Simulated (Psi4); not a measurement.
## Single-point calculation, with input and output: Si₂H₅SF

Si₂H₅SF, SMILES F[SiH2]S[SiH3], computed with MP2/6-311+G**, RHF (Psi4 1.11).

The geometry comes from this level: PBE0-D4/def2-TZVP.

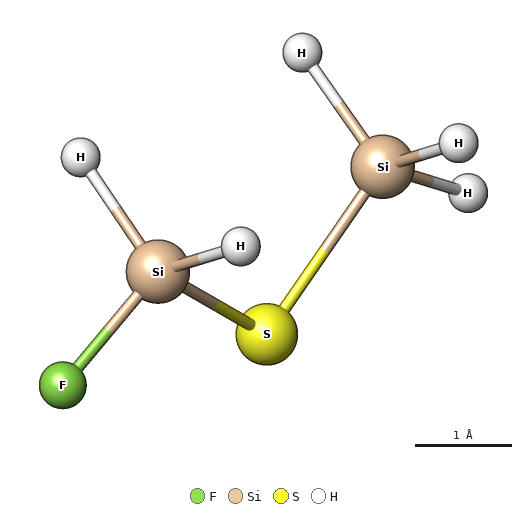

Fig. 1: The input geometry (ball-and-stick view, seen at a tilt). Bond lengths as drawn: F–Si 1.59 Å, H–Si 1.48 Å and S–Si 2.12 to 2.14 Å.

Key numbers

```tsv
quantity	value
outcome	converged
total energy	−1078.439781 hartree
SCF energy	−1077.899236 hartree
MP2 energy	−1078.439781 hartree
correlation energy	−0.540545 hartree
basis functions	142
HOMO of the SCF reference	−10.53 eV
LUMO of the SCF reference	1.42 eV
hardware	1 thread of Intel Xeon (Sapphire Rapids), 16 GiB of memory available, shared host
wall time	3.6 s
peak memory	0.31 GiB
```

Input file (job.py)
```python
import psi4

psi4.set_memory('1600 MB')
psi4.set_num_threads(1)
psi4.set_output_file('output.dat', False)

molecule = psi4.geometry("""
0 1
F     -1.923200     2.383400     0.314600
Si    -0.638900     1.443100     0.227100
S     -1.346200    -0.510100    -0.209900
Si     0.556000    -1.492900    -0.229500
H      0.237200     1.952600    -0.853000
H      0.057400     1.482200     1.533800
H      1.232200    -1.364200     1.086200
H      1.437100    -0.921900    -1.279500
H      0.262700    -2.914700    -0.521000
symmetry c1
""")

psi4.set_options({
    'basis': '6-311+G**',
    'reference': 'rhf',
    'scf_type': 'df',
    'num_frozen_docc': 16,
    'guess': 'sadno',
})

e_tot = psi4.energy("mp2", molecule=molecule)
print(f'total energy {e_tot:.8f} hartree = {e_tot * 27.211386:.5f} eV')
```

Command:
```bash
python job.py
```

What the program printed
```
Psi4 1.11 release

   => Loading Basis Set <=

    Name: 6-311+G**
    Role: ORBITAL
    Keyword: BASIS

         ---------------------------------------------------------
                                   SCF
                              RHF Reference
                        1 Threads,   1525 MiB Core
         ---------------------------------------------------------

  ==> Geometry <==

    Molecular point group: c1
    Full point group: C1

    Geometry (in Angstrom), charge = 0, multiplicity = 1:

       Center              X                  Y                   Z               Mass
    ------------   -----------------  -----------------  -----------------  -----------------
         F           -1.220774625159     2.152978643280     0.322057316183    18.998403162730
         SI           0.063525374841     1.212678643280     0.234557316183    27.976926534650
         S           -0.643774625159    -0.740521356720    -0.202442683817    31.972071174400
         SI           1.258425374841    -1.723321356720    -0.222042683817    27.976926534650
         H            0.939625374841     1.722178643280    -0.845542683817     1.007825032230
         H            0.759825374841     1.251778643280     1.541257316183     1.007825032230
         H            1.934625374841    -1.594621356720     1.093657316183     1.007825032230
         H            2.139525374841    -1.152321356720    -1.272042683817     1.007825032230
         H            0.965125374841    -3.145121356720    -0.513542683817     1.007825032230

  Running in c1 symmetry.

  Rotational constants: A =      0.30828  B =      0.05461  C =      0.04796 [cm^-1]
  Rotational constants: A =   9242.13000  B =   1637.02627  C =   1437.71231 [MHz]
  Nuclear repulsion =  282.775941171362888

  Charge       = 0
  Multiplicity = 1
  Electrons    = 58
  Nalpha       = 29
  Nbeta        = 29

  ==> Algorithm <==

  SCF Algorithm Type is DF.
  DIIS enabled.
  MOM disabled.
  Fractional occupation disabled.
  Guess Type is SADNO.
  Energy threshold   = 1.00e-08
  Density threshold  = 1.00e-08
  Integral threshold = 1.00e-12

  ==> Primary Basis <==

  Basis Set: 6-311+G**
    Blend: 6-311+G**
    Number of shells: 72
    Number of basis functions: 142
    Number of Cartesian functions: 146
    Spherical Harmonics?: true
    Max angular momentum: 2

   => Loading Basis Set <=

    Name: (6-311+G** AUX)
    Role: JKFIT
    Keyword: DF_BASIS_SCF

  ==> Integral Setup <==

  DFHelper Memory: AOs need 0.103 GiB; user supplied 1.118 GiB.
  SCF_SUBTYPE=INCORE selected. In-core MEM_DF algorithm will be used.
  Using in-core AOs.

  ==> MemDFJK: Density-Fitted J/K Matrices <==

    J tasked:                   Yes
    K tasked:                   Yes
    wK tasked:                   No
    Memory [MiB]:              1144
    Algorithm:                 Core
    Schwarz Cutoff:           1E-12
    Mask sparsity (%):       8.1531
    Fitting Condition:        1E-10

   => Auxiliary Basis Set <=

  Basis Set: (6-311+G** AUX)
    Blend: HEAVY-AUG-CC-PVTZ-JKFIT
    Number of shells: 206
    Number of basis functions: 692
    Number of Cartesian functions: 846
    Spherical Harmonics?: true
    Max angular momentum: 4

  Minimum eigenvalue in the overlap matrix is 9.7640424210E-04.
  Reciprocal condition number of the overlap matrix is 1.2145303778E-04.
    Using symmetric orthogonalization.

  ==> Pre-Iterations <==

   -------------------------------------------------------
    Irrep   Nso     Nmo     Nalpha   Nbeta   Ndocc  Nsocc
   -------------------------------------------------------
     A        142     142      29      29      29       0
   -------------------------------------------------------
    Total     142     142      29      29      29       0
   -------------------------------------------------------

  ==> Iterations <==

                           Total Energy        Delta E     RMS |[F,P]|

   @DF-RHF iter   1: -1076.59512743392224   -1.07660e+03   1.33821e-02 DIIS/ADIIS
   @DF-RHF iter   2: -1077.79780534372094   -1.20268e+00   3.19261e-03 DIIS/ADIIS
   @DF-RHF iter   3: -1077.88766337577636   -8.98580e-02   1.09685e-03 DIIS/ADIIS
   @DF-RHF iter   4: -1077.89801152462542   -1.03481e-02   3.10524e-04 DIIS/ADIIS
   @DF-RHF iter   5: -1077.89908839802024   -1.07687e-03   8.51841e-05 DIIS
   @DF-RHF iter   6: -1077.89922999850910   -1.41600e-04   1.50842e-05 DIIS
   @DF-RHF iter   7: -1077.89923563161483   -5.63311e-06   4.44125e-06 DIIS
   @DF-RHF iter   8: -1077.89923610618098   -4.74566e-07   1.08404e-06 DIIS
   @DF-RHF iter   9: -1077.89923614073177   -3.45508e-08   2.85672e-07 DIIS
   @DF-RHF iter  10: -1077.89923614362215   -2.89037e-09   5.94843e-08 DIIS
   @DF-RHF iter  11: -1077.89923614375675   -1.34605e-10   1.27811e-08 DIIS
   @DF-RHF iter  12: -1077.89923614376085   -4.09273e-12   3.26374e-09 DIIS
  Energy and wave function converged.

  ==> Post-Iterations <==

    Orbital Energies [Eh]
    ---------------------

    Doubly Occupied:

       1A    -91.952309     2A    -68.856160     3A    -68.820555
       4A    -26.295855     5A     -8.958215     6A     -6.640184
       7A     -6.639697     8A     -6.637951     9A     -6.197014
      10A     -6.165598    11A     -4.305788    12A     -4.303908
      13A     -4.303094    14A     -4.273019    15A     -4.272210
      16A     -4.271968    17A     -1.599938    18A     -0.984458
      19A     -0.777332    20A     -0.725866    21A     -0.679300
      22A     -0.675914    23A     -0.638259    24A     -0.531007
      25A     -0.522567    26A     -0.498581    27A     -0.485078
      28A     -0.445490    29A     -0.386958

    Virtual:

      30A      0.052081    31A      0.061309    32A      0.064442
      33A      0.073940    34A      0.075993    35A      0.089494
      36A      0.094208    37A      0.103025    38A      0.128552
      39A      0.128929    40A      0.131718    41A      0.152446
      42A      0.156095    43A      0.164995    44A      0.189351
      45A      0.202618    46A      0.212683    47A      0.223070
      48A      0.233457    49A      0.239760    50A      0.337753
      51A      0.340427    52A      0.344651    53A      0.368484
      54A      0.368571    55A      0.374716    56A      0.377052
      57A      0.402032    58A      0.426466    59A      0.461165
      60A      0.468965    61A      0.479793    62A      0.503256
      63A      0.505538    64A      0.526523    65A      0.533769
      66A      0.598643    67A      0.607258    68A      0.694900
      69A      0.712694    70A      0.718187    71A      0.736490
      72A      0.763014    73A      0.838360    74A      0.874370
      75A      0.916756    76A      0.955274    77A      1.032552
      78A      1.043128    79A      1.065606    80A      1.109179
      81A      1.122156    82A      1.134367    83A      1.198538
      84A      1.341418    85A      1.370169    86A      1.402280
      87A      1.431305    88A      1.444269    89A      1.446208
      90A      1.511278    91A      1.533904    92A      1.536845
      93A      1.583908    94A      1.627488    95A      1.638032
      96A      1.657016    97A      1.657660    98A      1.698494
      99A      1.779726   100A      1.810371   101A      1.852394
     102A      1.855146   103A      1.859075   104A      1.948870
     105A      2.032732   106A      2.124919   107A      2.183380
     108A      2.206823   109A      2.268976   110A      2.332672
     111A      2.382879   112A      2.396584   113A      2.406250
     114A      2.889526   115A      2.925539   116A      2.927929
     117A      2.985619   118A      3.022816   119A      4.213823
     120A      4.214794   121A      4.276146   122A      4.278718
     123A      4.612650   124A      6.101665   125A      6.138438
     126A      6.953735   127A      6.963620   128A      7.004874
     129A      8.442541   130A     12.183896   131A     12.234188
     132A     12.253269   133A     12.278250   134A     12.280571
     135A     12.348438   136A     18.415369   137A     18.496212
     138A     18.543689   139A     68.777896   140A    143.897228
     141A    143.902252   142A    192.313624

    Final Occupation by Irrep:
              A
    DOCC [    29 ]
    NA   [    29 ]
    NB   [    29 ]

  @DF-RHF Final Energy: -1077.89923614376085

   => Energetics <=

    Nuclear Repulsion Energy =            282.7759411713628879
    One-Electron Energy =               -2057.6618094212381038
    Two-Electron Energy =                 696.9866321061145982
    Total Energy =                      -1077.8992361437608452

Computation Completed

Properties will be evaluated at   0.000000,   0.000000,   0.000000 [a0]

Properties computed using the SCF density matrix

 Multipole Moments:

 ------------------------------------------------------------------------------------
     Multipole            Electronic (a.u.)      Nuclear  (a.u.)        Total (a.u.)
 ------------------------------------------------------------------------------------

 L = 1.  Multiply by 2.5417464519 to convert [e a0] to [Debye]
 Dipole X            :         -6.4083305            7.4808054            1.0724749
 Dipole Y            :          4.4528936           -4.7973319           -0.3444382
 Dipole Z            :          0.3260510           -0.3053337            0.0207172
 Magnitude           :                                                    1.1266185

 ------------------------------------------------------------------------------------

	total time  =          2 seconds =       0.03 minutes

  //>>>>>>>>>>>>>>>>>>>>>>>>>>>>>>>>>>>//
  //               DFMP2               //
  //<<<<<<<<<<<<<<<<<<<<<<<<<<<<<<<<<<<//

   => Loading Basis Set <=

    Name: (6-311+G** AUX)
    Role: RIFIT
    Keyword: DF_BASIS_MP2

	 --------------------------------------------------------
	                          DF-MP2
	      2nd-Order Density-Fitted Moller-Plesset Theory
	              RMP2 Wavefunction,   1 Threads

	 --------------------------------------------------------

   => Auxiliary Basis Set <=

  Basis Set: (6-311+G** AUX)
    Blend: HEAVY-AUG-CC-PVTZ-RI
    Number of shells: 189
    Number of basis functions: 697
    Number of Cartesian functions: 884
    Spherical Harmonics?: true
    Max angular momentum: 4

	 --------------------------------------------------------
	                 NBF =   142, NAUX =   697
	 --------------------------------------------------------
	   CLASS    FOCC     OCC    AOCC    AVIR     VIR    FVIR
	   PAIRS      16      29      13     113     113       0
	 --------------------------------------------------------

	-----------------------------------------------------------
	 ==================> DF-MP2 Energies <====================
	-----------------------------------------------------------
	 Reference Energy          =   -1077.8992361437608452 [Eh]
	 Singles Energy            =      -0.0000000000000000 [Eh]
	 Same-Spin Energy          =      -0.1221142082510817 [Eh]
	 Opposite-Spin Energy      =      -0.4184307904498612 [Eh]
	 Correlation Energy        =      -0.5405449987009429 [Eh]
	 Total Energy              =   -1078.4397811424616975 [Eh]
	-----------------------------------------------------------
	 ================> DF-SCS-MP2 Energies <==================
	-----------------------------------------------------------
	 SCS Same-Spin Scale       =       0.3333333333333333 [-]
	 SCS Opposite-Spin Scale   =       1.2000000000000000 [-]
	 SCS Same-Spin Energy      =      -0.0407047360836939 [Eh]
	 SCS Opposite-Spin Energy  =      -0.5021169485398335 [Eh]
	 SCS Correlation Energy    =      -0.5428216846235273 [Eh]
	 SCS Total Energy          =   -1078.4420578283843497 [Eh]
	-----------------------------------------------------------

	total time  =          1 seconds =       0.02 minutes
```

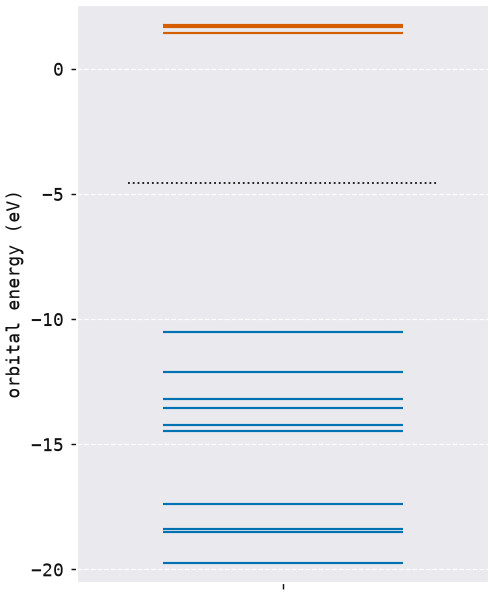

Fig. 2: Orbital energies near the frontier (SCF reference); the dotted line parts filled from empty levels, and levels within 0.02 eV of each other stand side by side. Highest filled −10.53 eV, lowest empty 1.42 eV, 11.95 eV apart.
